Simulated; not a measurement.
# HfZrSe4: what a guessed cell relaxes into, part 3 of 3

The task: take a trial cell of HfZrSe4 to zero force and stress.

DFT PBE, scalar-relativistic, plane waves, PAW.

## (4) Spin check on a coarse mesh

input.yaml

```yaml
crystal:
  lattice:
    - [0.0, 4.9060210205, 4.9060210205]
    - [4.9060210205, 0.0, 4.9060210205]
    - [4.9060210205, 4.9060210205, 0.0]
  atoms:
    - { symbol: Zr, position: [0.25, 0.25, 0.25], spin: 1.0 }
    - { symbol: Hf, position: [0.75, 0.75, 0.75] }
    - { symbol: Se, position: [0.89413675, 0.31758975, 0.89413675] }
    - { symbol: Se, position: [0.89413675, 0.89413675, 0.89413675] }
    - { symbol: Se, position: [0.31758975, 0.89413675, 0.89413675] }
    - { symbol: Se, position: [0.89413675, 0.89413675, 0.31758975] }
basis:
  ecutwfc: 420
kpoints:
  mp_grid: { grid: [4, 4, 4] }
hamiltonian:
  xc: pbe
scf:
  occupations: { method: gaussian, width: 0.1 }
  lower_state_search: "off"
output:
  forces: true
  stress: true
  eigenvalues: true
  populations: true
magnetization:
  spin_polarized: true
```

Started as:

```sh
dft run input.yaml --threads 1 --pin off --max-ram 2560MiB --backend cpu --events-out ev --progress --plain --runs-dir out
```

The program printed, cut to the lines that bear on the results:

```text
[...]
SCF converged after 23 iterations
Magnetization: 1.4818 μB (51.7409 up, 50.2591 down)
Absolute magnetization: 2.9226 μB (∫|ρ↑−ρ↓|, with the PAW one-centre terms)
Spin contamination: 0.5317 ħ² per cell (⟨S²⟩ above its minimum at these occupations)
[...]
        0.000000      -0.000000       0.778998
  P = ⅓ Tr σ = 0.7790 GPa (7.790 kbar)
--- Band table (eV; the first three rows and the last of 16) ---
[...]
--- Löwdin populations: 6 sites ---
  site symbol       q [e]    m [muB]
     0     Zr     11.0534     2.2270
     1     Hf     25.5692    -0.0804
     2     Se     16.2761    -0.1685
     3     Se     16.2761    -0.1685
     4     Se     16.2761    -0.1685
     5     Se     16.2761    -0.1685
  spilling = 0.002676 (of n_electrons = 102.000000)
```

It took 78 s on 1 thread of Intel Xeon at 2.50GHz (Skylake/Cascade Lake), shared host; peak memory 0.62 GiB.

Per atom:

```csv
atom,moment in the atom's sphere (μB),Löwdin electrons
Zr1,1.90,11.05
Hf2,-0.04,25.57
Se3,-0.10,16.28
Se4,-0.10,16.28
Se5,-0.10,16.28
Se6,-0.10,16.28
```

The Löwdin counts miss 0.27 of the 102 electrons, which the atomic orbitals do not span, so they are no charges.

The same cell is solved with trial moments on Zr. The largest site moment that stays is 1.90 μB and the cell's total 1.48 μB. The workflow keeps spin only above 0.25 μB on a site, so spin is kept from here on.

## (5) Relaxation on the finer mesh

The end of the coarse run is made exact in the group found at a tolerance of 0.06 Å and reduced to its primitive cell.

input.yaml: that of step 4 with these lines changed.

```diff
@@ -6,3 +6,3 @@
   atoms:
-    - { symbol: Zr, position: [0.25, 0.25, 0.25], spin: 1.0 }
+    - { symbol: Zr, position: [0.25, 0.25, 0.25], spin: 2.09 }
     - { symbol: Hf, position: [0.75, 0.75, 0.75] }
@@ -15,3 +15,3 @@
 kpoints:
-  mp_grid: { grid: [4, 4, 4] }
+  mp_grid: { grid: [8, 8, 8] }
 hamiltonian:
@@ -20,3 +20,2 @@
   occupations: { method: gaussian, width: 0.1 }
-  lower_state_search: "off"
 output:
@@ -28 +27,6 @@
   spin_polarized: true
+relax:
+  adjacent_minimum: "off"
+  f_tol: 0.01
+  max_steps: 80
+  cell: { stress_tol: 0.05 }
```

Started as:

```sh
dft run input.yaml --threads 1 --pin off --max-ram 2560MiB --backend cpu --events-out ev --progress --plain --runs-dir out
```

The program printed:

```text
Warning: where an SCF of this run starts from atoms to list the orders of its open shells, Zr (site 0, from 0) starts with 2.00 μB on its 4d shell, in the place of the 2.09 μB that the deck gives it: its open shells can hold no more by Hund's first rule. To start from spheres of the given moment, type scf.initial_density.shell_occupations: []
Warning: RAYON_NUM_THREADS=1 ignored (pool sized by the plan → 1); use --threads N
[... 10 set-up lines as earlier in the session ...]
Crystal: 6 atoms, lattice volume = 236.166 Å³
Basis set: ecut = 420 eV, 4645 PW (Γ), exchange–correlation on 96×96×96 points (8 copies of the dense FFT grid, shifted against one another)
Bands: 63, of which v1, the nominal top of the filled ones, is band 51 counted from 1 (50 counted from 0)
[... 1 set-up line as earlier in the session ...]
Space group: F-43m (ITA 216), of the structure as read, at distance tolerance 6.2e-5 Å
Magnetic group: BNS 216.74 (UNI 1576), of the structure as read, at distance tolerance 6.2e-5 Å
k-points: 29 of 512 (time reversal used)
[... 7 set-up lines as earlier in the session ...]
Initial density: superposition of atomic densities (chi_scale 0.1, normalization cell, long waves kept (reshape's long-wave potential 0.03 eV rms))
Starting moments: Σ|m| = 2.09 μB on 1 of 6 sites
[... 2 set-up lines as earlier in the session ...]
SCF iter   1: F=—  HF=-41796.877297 eV  |F-HF|=—  |Δ(HF+E_count)|=         —  Δρ=6.77e-2 (↑6.77e-2 ↓6.45e-2)  dr2=1.48e2  dr2_m=2.99e-2  M=2.274 μB ∫|m|=2.625 μB  β_m=0.30  ethr=3.10e-3  ⟨swp⟩=5.7  Hψ=12534  notcnv=0
Mixer restart at iter 1: flushing history
preconditioner: auto → none  [metal: Δε(μ)=0.002 eV  Ē_g=6.263 eV  σ=0.100 eV  W_gap=0.01  n_scr=58 (ndim 8)  ℏωp=13.7 eV  f_vac=0.205  D(μ)=15.44/eV (n_scr^D=168)  sad-step TF]
SCF iter   2: F=—  HF=-41781.942401 eV  |F-HF|=—  |Δ(HF+E_count)|=    1.49e1  Δρ=2.42e-2 (↑2.42e-2 ↓2.36e-2)  dr2=1.98e1  dr2_m=1.68e-2  M=1.878 μB ∫|m|=2.581 μB  β_m=0.36  ethr=3.10e-3  ⟨swp⟩=3.7  Hψ=8204  notcnv=0  defer=244
SCF iter   3: F=—  HF=-41778.257110 eV  |F-HF|=—  |Δ(HF+E_count)|=    3.69e0  Δρ=9.94e-3 (↑9.94e-3 ↓9.49e-3)  dr2=4.90e-1  dr2_m=2.72e-2  M=1.569 μB ∫|m|=2.648 μB  β_m=0.38  ethr=3.10e-3  ⟨swp⟩=3.2  Hψ=6269  notcnv=0  defer=235
SCF iter   4: F=—  HF=-41778.197325 eV  |F-HF|=—  |Δ(HF+E_count)|=   5.98e-2  Δρ=7.03e-3 (↑7.03e-3 ↓4.79e-3)  dr2=1.97e-1  dr2_m=2.11e-2  M=1.654 μB ∫|m|=2.842 μB  β_m=0.50  ethr=4.81e-4  ⟨swp⟩=2.8  Hψ=7446  notcnv=0  defer=222
SCF iter   5: F=—  HF=-41778.018350 eV  |F-HF|=—  |Δ(HF+E_count)|=         —  Δρ=4.67e-3 (↑4.67e-3 ↓2.99e-3)  dr2=1.10e-1  dr2_m=1.35e-2  M=1.441 μB ∫|m|=2.795 μB  β_m=0.50  ethr=1.93e-4  ⟨swp⟩=2.3  Hψ=7267  notcnv=0  defer=220
Mixer restart at iter 5: flushing history
SCF iter   6: F=—  HF=-41778.240900 eV  |F-HF|=—  |Δ(HF+E_count)|=   2.23e-1  Δρ=5.34e-3 (↑5.34e-3 ↓1.82e-3)  dr2=2.76e-1  dr2_m=1.47e-2  M=1.627 μB ∫|m|=3.121 μB  β_m=0.41  ethr=1.08e-4  ⟨swp⟩=2.4  Hψ=7268  notcnv=0  defer=224
SCF iter   7: F=—  HF=-41778.229895 eV  |F-HF|=—  |Δ(HF+E_count)|=   1.10e-2  Δρ=2.48e-3 (↑2.48e-3 ↓1.56e-3)  dr2=4.19e-2  dr2_m=4.23e-3  M=1.418 μB ∫|m|=2.879 μB  β_m=0.45  ethr=1.08e-4  ⟨swp⟩=2.1  Hψ=4846  notcnv=0  defer=242
SCF iter   8: F=—  HF=-41778.283157 eV  |F-HF|=—  |Δ(HF+E_count)|=   5.33e-2  Δρ=1.22e-3 (↑1.22e-3 ↓6.38e-4)  dr2=5.11e-3  dr2_m=1.03e-3  M=1.435 μB ∫|m|=2.964 μB  β_m=0.43  ethr=4.11e-5  ⟨swp⟩=2.0  Hψ=6660  notcnv=0  defer=242
SCF iter   9: F=—  HF=-41778.288912 eV  |F-HF|=—  |Δ(HF+E_count)|=   5.75e-3  Δρ=5.85e-4 (↑5.85e-4 ↓2.97e-4)  dr2=4.88e-4  dr2_m=2.95e-4  M=1.432 μB ∫|m|=2.996 μB  β_m=0.45  ethr=5.01e-6  ⟨swp⟩=2.0  Hψ=6726  notcnv=0  defer=244
SCF iter  10: F=—  HF=-41778.289931 eV  |F-HF|=—  |Δ(HF+E_count)|=   1.02e-3  Δρ=3.29e-4 (↑3.29e-4 ↓9.16e-5)  dr2=2.38e-4  dr2_m=8.48e-5  M=1.430 μB ∫|m|=3.007 μB  β_m=0.45  ethr=4.78e-7  ⟨swp⟩=2.0  Hψ=6597  notcnv=0  defer=246
SCF iter  11: F=—  HF=-41778.290043 eV  |F-HF|=—  |Δ(HF+E_count)|=   1.13e-4  Δρ=1.48e-4 (↑1.48e-4 ↓4.77e-5)  dr2=4.34e-5  dr2_m=1.90e-5  M=1.428 μB ∫|m|=3.010 μB  β_m=0.52  ethr=2.34e-7  ⟨swp⟩=2.1  Hψ=5575  notcnv=0  defer=246
SCF iter  12: F=—  HF=-41778.290040 eV  |F-HF|=—  |Δ(HF+E_count)|=   3.30e-6  Δρ=3.34e-5 (↑3.34e-5 ↓1.47e-5)  dr2=3.02e-6  dr2_m=9.31e-7  M=1.426 μB ∫|m|=3.010 μB  β_m=0.63  ethr=4.26e-8  ⟨swp⟩=2.0  Hψ=6580  notcnv=0  defer=246
SCF iter  13: F=—  HF=-41778.290043 eV  |F-HF|=—  |Δ(HF+E_count)|=   2.58e-6  Δρ=6.41e-6 (↑6.41e-6 ↓3.45e-6)  dr2=1.83e-7  dr2_m=3.53e-8  M=1.426 μB ∫|m|=3.009 μB  β_m=0.65  ethr=2.96e-9  ⟨swp⟩=2.0  Hψ=6589  notcnv=0  defer=246
SCF iter  14: F=—  HF=-41778.290043 eV  |F-HF|=—  |Δ(HF+E_count)|=   6.57e-8  Δρ=1.97e-6 (↑1.97e-6 ↓1.39e-6)  dr2=4.69e-9  dr2_m=5.59e-9  M=1.426 μB ∫|m|=3.009 μB  β_m=0.74  ethr=1.79e-10  ⟨swp⟩=2.0  Hψ=4528  notcnv=0  defer=246
SCF iter  15: F=-41778.290043 eV  HF=-41778.290043 eV  |F-HF|=1.19e-8  |Δ(HF+E_count)|=   1.87e-8  Δρ=1.11e-6 (↑1.11e-6 ↓6.86e-7)  dr2=1.48e-8  dr2_m=9.44e-10  M=1.426 μB ∫|m|=3.009 μB  ethr=4.59e-12  ⟨swp⟩=8.6  Hψ=14843  notcnv=0
SCF 1 converged in 15 iterations: F = -41778.290043 eV  dr2 = 1.48e-8
relax step   1: F+E_penalty+E_count = -41778.29004271 eV  Δ(F+E_penalty+E_count) = +0.000e0 eV  max|allowed force component| = 3.885e-2 eV/Å  Δτ_max = 0.0000 Å  P = +0.850 GPa  Ω = 236.166 Å³  (15 SCF iters, dr2 threshold 1.00e-7 eV, accepted)
[... 19 lines left out ...]
relax step   2: F+E_penalty+E_count = -41778.31087483 eV  Δ(F+E_penalty+E_count) = -2.083e-2 eV  max|allowed force component| = 8.344e-2 eV/Å  Δτ_max = 0.0216 Å  P = +0.205 GPa  Ω = 244.007 Å³  energy of the carried Pulay correction = -5.892e-4 eV  (9 SCF iters, dr2 threshold 6.00e-7 eV, accepted)
[... 15 lines left out ...]
relax step   3: F+E_penalty+E_count = -41778.30004905 eV  Δ(F+E_penalty+E_count) = +1.083e-2 eV  max|allowed force component| = 1.868e-1 eV/Å  Δτ_max = 0.0178 Å  P = -0.568 GPa  Ω = 247.275 Å³  energy of the carried Pulay correction = -8.292e-4 eV  (10 SCF iters, dr2 threshold 4.35e-7 eV, rejected (line search))
[... 19 lines left out ...]
relax step   4: F+E_penalty+E_count = -41778.31293095 eV  Δ(F+E_penalty+E_count) = -2.056e-3 eV  max|allowed force component| = 1.713e-3 eV/Å  Δτ_max = 0.0060 Å  P = -0.010 GPa  Ω = 244.675 Å³  energy of the carried Pulay correction = -6.385e-4 eV  (14 SCF iters, accepted)
[... 19 lines left out ...]
relax step   5: F+E_penalty+E_count = -41778.31356577 eV  Δ(F+E_penalty+E_count) = -6.348e-4 eV  max|allowed force component| = 1.833e-3 eV/Å  Δτ_max = 0.0000 Å  P = -0.010 GPa  Ω = 244.675 Å³  stress off target by 1.04e-2 GPa  SCF on the basis re-selected at this cell (its energy is not comparable with the rows above)  (14 SCF iters)
basis re-selected at this cell: Δ(F+E_penalty+E_count) = -6.348e-4 eV, ΔP = -0.000 GPa vs the last step (what re-selecting the basis moved, of the pressure what is left beyond the Pulay correction that the steps carried, after the strain that the cell walked since its last selection, with what the two solves' SCF thresholds leave and, on support functions, any second-order correction that the steps lacked; it is no measure of the basis error at this ecutwfc). This SCF's stress stands 1.04e-2 GPa from its target on what of the cell is left free (relax.cell.stress_tol is 5.00e-2 GPa) and its largest allowed force component is 1.83e-3 eV/Å (relax.f_tol is 1.00e-2 eV/Å): within both
SCF converged after 14 iterations
Magnetization: 1.3683 μB (51.6841 up, 50.3159 down)
Absolute magnetization: 3.0932 μB (∫|ρ↑−ρ↓|, with the PAW one-centre terms)
Spin contamination: 0.6094 ħ² per cell (⟨S²⟩ above its minimum at these occupations)
Per-site moments (μB) at R_I (Å): [(1.9392222092070848, 1.6802343063005507), (-0.039345494490429025, 1.0159455488457185), (-0.11890134901472714, 1.0159455488457194), (-0.11890134901472704, 1.0159455488457185), (-0.11890134901472736, 1.0159455488457194), (-0.11890134901472732, 1.0159455488457194)]
Free energy (F): -41778.313566 eV
Harris-Foulkes:  -41778.313566 eV  (|F-HF|=1.46e-11)
Internal energy: -41778.280922 eV  (E = F + TS)
E sigma→0 (E₀):  -41778.297244 eV
Entropy (-TS):   -0.032644 eV (-5.441 meV/atom)
Fermi energy:    4.554971 eV
--- Per-component energies (eV) ---
  E_band       = -2284.401145
  E_kinetic    = 1222.859399
  E_local      = -23567.325907  (includes V_loc(G=0)·N_el)
  E_nonlocal   = -3541.726481
  E_hartree    = 11113.463233
  E_xc         = -871.405140
  E_vxc        = -839.868870  (∫ρ·V_xc dr)
  E_paw        = -17528.720157  (= ΣΔE_a)
  E_vpaw       = 2214.736425  (= ΣTr[D̂ρ^β])
  E_aug_tail   = -0.002342  (compensation charges beyond the density's cutoff)
  E_ewald      = -8605.423528
  E_smearing   = -0.032644  (= −TS)
  E_closure    = 0.000000  (closes the sum)
  Σ components = -41778.313566   (vs F -41778.313566, Δ=0.00e0)
--- Forces (eV/Å), atoms counted from 1 ---
  atom   1  Zr     0.00000000     0.00000000     0.00000000
  atom   2  Hf    -0.00000000    -0.00000000    -0.00000000
  atom   3  Se     0.00183328    -0.00183328     0.00183328
  atom   4  Se    -0.00183328    -0.00183328    -0.00183328
  atom   5  Se    -0.00183328     0.00183328     0.00183328
  atom   6  Se     0.00183328     0.00183328    -0.00183328
  max |Σ_I F_I| component: 1.88e-16 eV/Å
--- Stress (GPa, compression-positive) ---
       -0.010369       0.000000       0.000000
        0.000000      -0.010369       0.000000
        0.000000       0.000000      -0.010369
  P = ⅓ Tr σ = -0.0104 GPa (-0.104 kbar)
--- Band table (eV; the first three rows and the last of 58) ---
  k-point 0 ↑: bands = ["-56.7232", "-46.2797", "-42.4202", "-42.4202", "-42.4202", "-42.4198", "-42.4198", "-42.4187", "-42.4187", "-42.4187", "-42.3668", "-42.3668", "-42.3668", "-42.3668", "-42.3668", "-42.3607", "-42.3607", "-42.3607", "-42.3587", "-42.3550", "-42.3550", "-42.3550", "-25.4865", "-25.4865", "-25.4865", "-24.3366", "-24.3366", "-24.3366", "-8.5494", "-6.9804", "-6.9804", "-6.9804", "-6.6781", "-6.6781", "-6.6781", "-6.6545", "-6.6045", "-6.6045", "-6.6045", "-0.3718", "1.6496", "1.6496", "1.6496", "1.9750", "1.9750", "3.8804", "3.8804", "3.8804", "4.2160", "4.5354", "4.5354", "4.5354", "5.0535", "5.0535", "5.0535", "5.1360", "5.1360", "7.7143", "7.7143", "7.9505", "7.9505", "7.9505", "9.4119"]
[... 3 lines left out ...]
--- Relaxed structure (4 steps of the walk, 3 accepted, 1 SCFs on fresh bases) ---
  F+E_penalty+E_count = -41778.31356577 eV   max|allowed force component| = 1.833e-3 eV/Å   (the final SCF, on the basis selected at the relaxed cell)
  cell:  # Å, volume = 244.6751 Å³
    - [5.095372032895593e-35, 4.9642455660731315, 4.9642455660731315]
    - [4.9642455660731315, 5.987062138652318e-34, 4.9642455660731315]
    - [4.9642455660731315, 4.9642455660731315, 6.751367943586656e-34]
  atoms:
    - { symbol: Zr, position: [0.25, 0.25, 0.25] }
    - { symbol: Hf, position: [0.7500000000000001, 0.7500000000000001, 0.7500000000000001] }
    - { symbol: Se, position: [0.8932196471447376, 0.3203410585657873, 0.8932196471447376] }
    - { symbol: Se, position: [0.8932196471447376, 0.8932196471447376, 0.8932196471447376] }
    - { symbol: Se, position: [0.3203410585657873, 0.8932196471447376, 0.8932196471447376] }
    - { symbol: Se, position: [0.8932196471447376, 0.8932196471447376, 0.3203410585657873] }
--- Löwdin populations: 6 sites ---
  site symbol       q [e]    m [muB]
     0     Zr     11.0383     2.2598
     1     Hf     25.5359    -0.0829
     2     Se     16.2905    -0.2043
     3     Se     16.2905    -0.2043
     4     Se     16.2905    -0.2043
     5     Se     16.2905    -0.2043
  spilling = 0.002585 (of n_electrons = 102.000000)
```

It took 17 min on 1 thread of Intel Xeon at 2.50GHz (Skylake/Cascade Lake), shared host; peak memory 0.99 GiB.

Relaxation path:

```
step  E - E(step 1) (eV/cell)  largest force component (eV/Å)  pressure (GPa)  volume (Å³)
   1                   0.0000                          0.0389            0.85       236.17
   2                  -0.0208                          0.0834            0.20       244.01
   3                  -0.0100                          0.1868           -0.57       247.28
   4                  -0.0229                          0.0017           -0.01       244.68
   5                  -0.0235                          0.0018           -0.01       244.68
```

Step 1 is the start. Step 5 repeats the geometry before it on a plane-wave basis chosen anew for that cell, so its energy need not be comparable with the rows above. Step 3 was tried and not accepted.

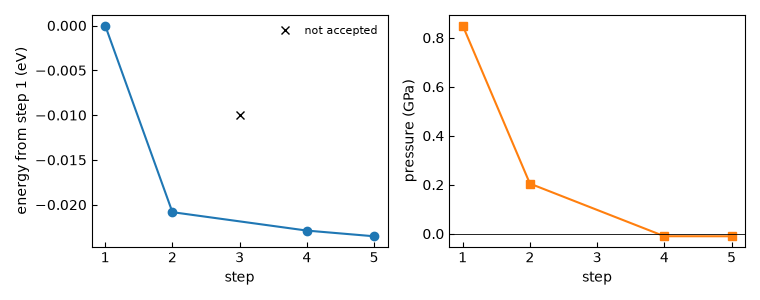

Energy and pressure along the relaxation.

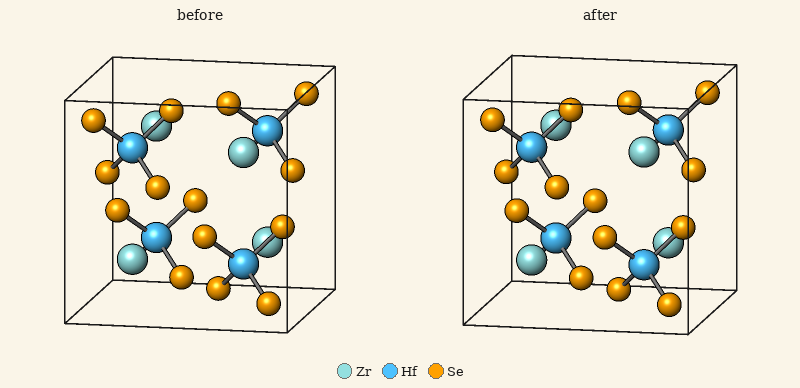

The structure before (left) and after (right) the relaxation, drawn at the same scale.

Lengths and angles in the start's conventional setting:

|  | before | after | change |
| --- | --- | --- | --- |
| a (Å) | 9.812 | 9.928 | +1.2 % |
| b (Å) | 9.812 | 9.928 | +1.2 % |
| c (Å) | 9.812 | 9.928 | +1.2 % |
| volume (Å³/atom) | 39.36 | 40.78 | +3.6 % |
| shortest distance (Å) | 2.450 | 2.463 | +0.5 % |
| space group (0.01 Å) | F-43m | F-43m | same |

Forces and stress were held to the start's 24 operations: a distortion of lower symmetry was not tested.

Per atom:

```csv
atom,moment in the atom's sphere (μB),Löwdin electrons
Zr1,1.94,11.04
Hf2,-0.04,25.54
Se3,-0.12,16.29
Se4,-0.12,16.29
Se5,-0.12,16.29
Se6,-0.12,16.29
```

The Löwdin counts miss 0.26 of the 102 electrons, which the atomic orbitals do not span, so they are no charges.

## (6) Results

The summary covers parts 1 to 3. Changes of volume or cell count from the first structure of part 1.

| quantity | value |
| --- | --- |
| symmetry at the end (tolerance 0.05 Å) | space group F-43m (No. 216) |
| conventional cell | a = 9.928 Å, b = 9.928 Å, c = 9.928 Å, α = 90.00°, β = 90.00°, γ = 90.00° |
| volume | 40.78 Å³/atom |
| energy over the elements | +0.54 eV/atom |
| gap on the mesh | none (metal) |
| total moment | 1.37 μB/cell |

What this shows: The space group F-43m (No. 216) is kept, and the volume per atom grows by 71.4 % from the first guess. The formation energy is positive, so the separate elements lie lower. No finished test with a distortion of lower symmetry is shown, so the end may be a saddle point. The runs treat Hf without spin-orbit coupling. Other magnetic orders were not searched.
